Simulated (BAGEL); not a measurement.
# PBE0/def2-SVPD (density fitting with qzvpp-jkfit) run of CH4AlNO (SMILES C1[NH][AlH][O]1)

What is the energy change on altering one bond length of CH4AlNO at PBE0/def2-SVPD (density fitting with qzvpp-jkfit)? 

The calculation is run with BAGEL 1.2.2.

### 1 Starting point

The species is CH4AlNO (8 atoms), meant as a singlet with charge 0. As SMILES, `C1[NH][AlH][O]1`. The shape is that of a PBE0-D4/def2-TZVP optimisation.

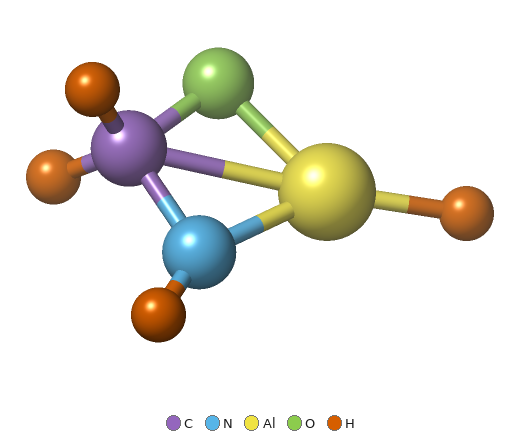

The structure, seen from a chosen angle (carbon purple, nitrogen blue, aluminium yellow, oxygen green, hydrogen orange).

### 2 The energy at PBE0/def2-SVPD (density fitting with qzvpp-jkfit)

Input file dft.json:

```json
{ "bagel": [

{
  "title": "molecule",
  "basis": "def2-svpd.json",
  "df_basis": "qzvpp-jkfit",
  "angstrom": true,
  "geometry": [
    { "atom": "C", "xyz": [   -0.254000,    0.762000,   -0.440000 ] },
    { "atom": "N", "xyz": [    0.576900,    0.253100,    0.654700 ] },
    { "atom": "Al", "xyz": [    0.036100,   -1.359500,    0.209100 ] },
    { "atom": "O", "xyz": [   -0.820500,   -0.429100,   -0.975000 ] },
    { "atom": "H", "xyz": [    0.332400,    1.276900,   -1.213500 ] },
    { "atom": "H", "xyz": [   -1.052500,    1.431000,   -0.090700 ] },
    { "atom": "H", "xyz": [    1.107700,    0.887000,    1.221500 ] },
    { "atom": "H", "xyz": [    0.166000,   -2.878600,    0.578000 ] }
  ]
},
{ "title": "ks", "xc_func": "pbe0" },
{ "title": "print", "file": "orbitals.molden", "orbitals": true }

]}
```

The basis set def2-SVPD is read from a file made from the Basis Set Exchange's data (not shown).

Command:

```sh
$ BAGEL_NUM_THREADS=1 BAGEL dft.json > dft.out
```

The program printed:

```text
* using 1 threads per process

  ===============================================================
  ===============================================================

  *** Geometry ***

  { "atom" : "C", "xyz" : [     -0.479990,      1.439971,     -0.831479 ] },
  { "atom" : "N", "xyz" : [      1.090183,      0.478290,      1.237204 ] },
  { "atom" : "Al", "xyz" : [      0.068219,     -2.569083,      0.395142 ] },
  { "atom" : "O", "xyz" : [     -1.550520,     -0.810881,     -1.842483 ] },
  { "atom" : "H", "xyz" : [      0.628145,      2.412991,     -2.293183 ] },
  { "atom" : "H", "xyz" : [     -1.988937,      2.704198,     -0.171398 ] },
  { "atom" : "H", "xyz" : [      2.093250,      1.676187,      2.308300 ] },
  { "atom" : "H", "xyz" : [      0.313695,     -5.439766,      1.092262 ] },

  Number of auxiliary basis functions:      429

  Since a DF basis is specified, we compute 2- and 3-index integrals:
    o Being stored without compression. Storage requirement is 0.049 GB

  Number of basis functions:      119
  Number of electrons      :       38

    * METHOD: MOLECULE                             0.36

  *** Kohn-Sham DFT ***

    * Removing 15018 points whose weight is below 1.00e-10
    * Grid points: 104230

  === Nuclear Repulsion ===
   159.5581368201

       - DIIS with orbital gradients will be used.

  === KS iteration (pbe0 / def2-svpd.json) ===
      0       -385.00039463          0.10512300           0.67
      1       -370.36490724          0.12263851           0.67
      2       -391.39815484          0.11540764           0.66
      3       -410.34663662          0.04468484           0.66
      4       -411.99785877          0.02726780           0.66
      5       -411.91343234          0.02809054           0.67
      6       -412.15098899          0.02193006           0.66
      7       -412.42076562          0.00753299           0.66
      8       -412.45302285          0.00178098           0.66
      9       -412.45482056          0.00041895           0.66
     10       -412.45491942          0.00008644           0.66
     11       -412.45492240          0.00004658           0.66
     12       -412.45492349          0.00001145           0.66
     13       -412.45492356          0.00000216           0.66
     14       -412.45492357          0.00000137           0.66
     15       -412.45492357          0.00000030           0.66
     16       -412.45492357          0.00000014           0.66
     17       -412.45492357          0.00000004           0.66
     18       -412.45492357          0.00000002           0.66
     19       -412.45492357          0.00000001           0.66
    * SCF iteration converged.

    * Permanent dipole moment:
           (   -0.495101,     0.004026,    -0.610587) a.u.

    * METHOD: KS                                  14.19

    * METHOD: PRINT                                0.06

  ===============================================================
```

Run time: 15 s. Hardware: 1 thread of Arm Neoverse N1, shared host; peak memory 0.56 GiB.

### 3 The distorted shape, same level

Input file input.json:

```json
{ "bagel": [

{
  "title": "molecule",
  "basis": "def2-svpd.json",
  "df_basis": "qzvpp-jkfit",
  "angstrom": "true",
  "geometry": [
    { "atom": "C", "xyz": [   -0.357916,    1.977233,   -0.735109 ] },
    { "atom": "N", "xyz": [    0.472984,    1.468333,    0.359591 ] },
    { "atom": "Al", "xyz": [   -0.067816,   -0.144267,   -0.086009 ] },
    { "atom": "O", "xyz": [   -0.924416,    0.786133,   -1.270109 ] },
    { "atom": "H", "xyz": [    0.228484,    2.492133,   -1.508609 ] },
    { "atom": "H", "xyz": [   -1.156416,    2.646233,   -0.385809 ] },
    { "atom": "H", "xyz": [    1.003784,    2.102233,    0.926391 ] },
    { "atom": "H", "xyz": [    0.166000,   -2.878600,    0.578000 ] }
  ]
},
{ "title": "ks", "xc_func": "pbe0", "charge": 0 },
{ "title": "print", "file": "orbitals.molden", "orbitals": "true" }

]}
```

The basis set def2-SVPD is read from a file made from the Basis Set Exchange's data (not shown).

Command:

```sh
$ BAGEL_NUM_THREADS=1 BAGEL input.json > input.out
```

The program printed:

```text
* using 1 threads per process

  ===============================================================
  ===============================================================

  *** Geometry ***

  { "atom" : "C", "xyz" : [     -0.676363,      3.736429,     -1.389155 ] },
  { "atom" : "N", "xyz" : [      0.893810,      2.774747,      0.679529 ] },
  { "atom" : "Al", "xyz" : [     -0.128154,     -0.272625,     -0.162533 ] },
  { "atom" : "O", "xyz" : [     -1.746893,      1.485576,     -2.400158 ] },
  { "atom" : "H", "xyz" : [      0.431772,      4.709449,     -2.850858 ] },
  { "atom" : "H", "xyz" : [     -2.185310,      5.000656,     -0.729073 ] },
  { "atom" : "H", "xyz" : [      1.896877,      3.972645,      1.750625 ] },
  { "atom" : "H", "xyz" : [      0.313695,     -5.439766,      1.092262 ] },

  Number of auxiliary basis functions:      429

  Since a DF basis is specified, we compute 2- and 3-index integrals:
    o Being stored without compression. Storage requirement is 0.049 GB

  Number of basis functions:      119
  Number of electrons      :       38

    * METHOD: MOLECULE                             0.36

  *** Kohn-Sham DFT ***

    * Removing 14371 points whose weight is below 1.00e-10
    * Grid points: 104877

  === Nuclear Repulsion ===
   156.6135802756

       - DIIS with orbital gradients will be used.

  === KS iteration (pbe0 / def2-svpd.json) ===
      0       -385.27123879          0.10427088           0.68
      1       -365.95919318          0.12306285           0.67
      2       -391.65010581          0.11488531           0.67
      3       -410.35099707          0.04066442           0.67
      4       -411.61510923          0.02824305           0.67
      5       -411.86256905          0.02602994           0.67
      6       -412.09466566          0.01949562           0.67
      7       -412.28552135          0.00857439           0.67
      8       -412.32157898          0.00415337           0.67
      9       -412.33785098          0.00165479           0.67
     10       -412.34116898          0.00030434           0.67
     11       -412.34121992          0.00015939           0.67
     12       -412.34124447          0.00003121           0.67
     13       -412.34124508          0.00000963           0.67
     14       -412.34124513          0.00000273           0.67
     15       -412.34124514          0.00000148           0.67
     16       -412.34124514          0.00000044           0.67
     17       -412.34124514          0.00000014           0.67
     18       -412.34124514          0.00000005           0.67
     19       -412.34124514          0.00000003           0.67
     20       -412.34124514          0.00000001           0.67
    * SCF iteration converged.

    * Permanent dipole moment:
           (   -0.428848,    -0.782230,    -0.420917) a.u.

    * METHOD: KS                                  15.06

    * METHOD: PRINT                                0.06

  ===============================================================
```

Wall time 16 s (1 thread of Arm Neoverse N1, shared host); peak memory 0.56 GiB.

### 4 Results

At PBE0/def2-SVPD (density fitting with qzvpp-jkfit):

```
                                                          quantity          value
                                         first shape: total energy  -412.45492 Eh
                                        first shape: dipole moment         2.00 D
                                          first shape: HOMO energy       -6.91 eV
                                          first shape: LUMO energy       -0.43 eV
                                        first shape: HOMO–LUMO gap        6.48 eV
                                     distorted shape: total energy  -412.34125 Eh
                                    distorted shape: dipole moment         2.51 D
                                      distorted shape: HOMO energy       -7.27 eV
                                      distorted shape: LUMO energy       -3.15 eV
                                    distorted shape: HOMO–LUMO gap        4.12 eV
energy change with the Al3–H8 bond stretched from 1.569 to 2.824 Å       3.093 eV
```

With the Al3–H8 bond stretched from 1.569 to 2.824 Å the energy rises by 3.09 eV (298 kJ/mol). The first shape isn't relaxed at this level, so the change isn't measured from a minimum.
